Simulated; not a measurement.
# SnSe₂: a phonon dispersion with imaginary modes

SnSe₂, cubic, space group Fm3̄m (No. 225); a = 6.756 Å. The plot shows phonons computed with PBEsol from force constants that density-functional perturbation theory gave on 4 × 4 × 4 wavevectors, at the computed lattice constants.

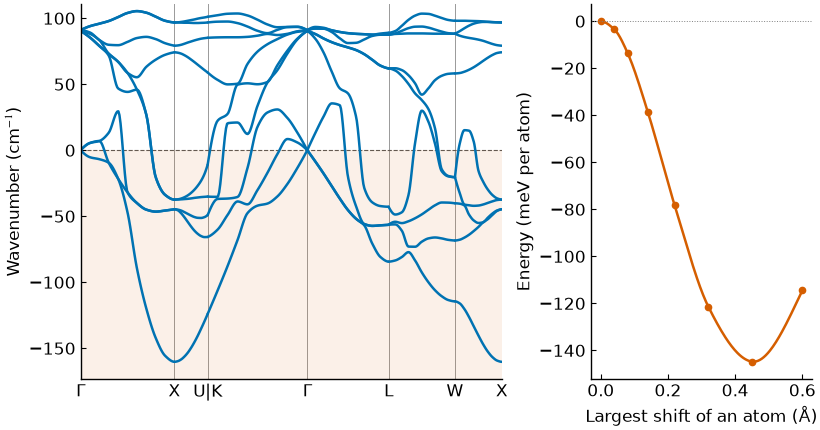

Imaginary frequencies are drawn below zero, as usual. Five branches dip below zero; the softest mode has 160i cm⁻¹, at X. A static lattice of this kind isn't a minimum of the energy with PBEsol: displacing the atoms along the softest mode lowers it. In it Se has 100 % of the kinetic energy. The right-hand panel shows the energy as the atoms are moved along this pattern in the fixed cell: it falls to −144.8 meV per atom at a shift of about 0.45 Å and then rises again, one side of a double well. Interpolated over the whole Brillouin zone, roughly 37 % of the modes are imaginary. Whether the structure survives at higher temperature isn't settled by this: that takes anharmonic calculations.

This is a hypothetical crystal: its structure was drawn up for calculations, not measured.

Cost of the run (DFPT phonons, PBEsol, SnSe2, 3 atoms, k-mesh 12×12×12, cutoff 420 eV, q-mesh 4×4×4): 27 min of wall time on 4 threads of Arm Neoverse V1, shared host.
